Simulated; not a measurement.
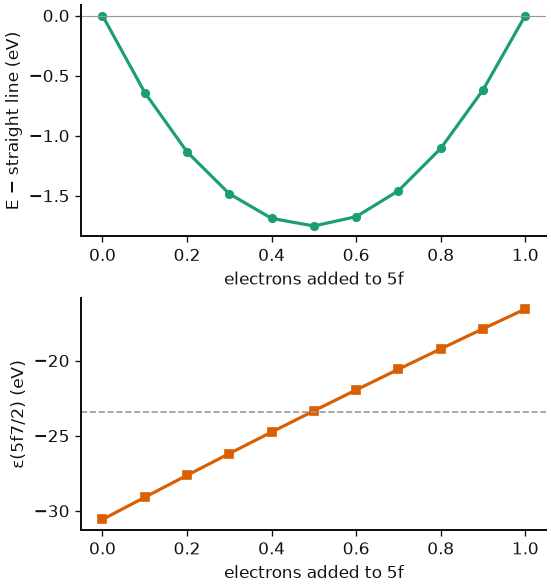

Method: Dirac Kohn-Sham, PBE, spin-unpolarised, spherical densities, finite nucleus; computed with the in-house radial solver. The occupation of the 5f shell is varied from Bk³⁺ ([Rn] 5f8 (5f5/2: 6, 5f7/2: 2)) to Bk²⁺ ([Rn] 5f9 (5f5/2: 6, 5f7/2: 3)), with spherical fractional occupations. The plot shows the total energy less the straight line between the end points, and the eigenvalue of 5f7/2 (the dashed line is minus the energy to take the whole electron out).

### Describe the curve.

The curve is convex (below the straight line), with the largest deviation among the points computed, −1.75 eV, at 0.5. The end points differ by 23.4 eV, the energy to take the electron out. The eigenvalue, which is the slope of the energy (Janak's theorem), moves from −30.6 eV at 0 to −16.6 eV at 1; for a straight line it would stay constant, and a parabola would sag by an eighth of this change, scaled to a whole electron, 1.75 eV. Convexity is the mark of the delocalisation error, which puts fractional charges too low; for p, d and f shells the spherical spreading of the fraction adds to it.

Cost: 11 timed runs behind this took 0.19 to 0.21 s of wall time each (median 0.2 s), on one thread (processor not recorded).
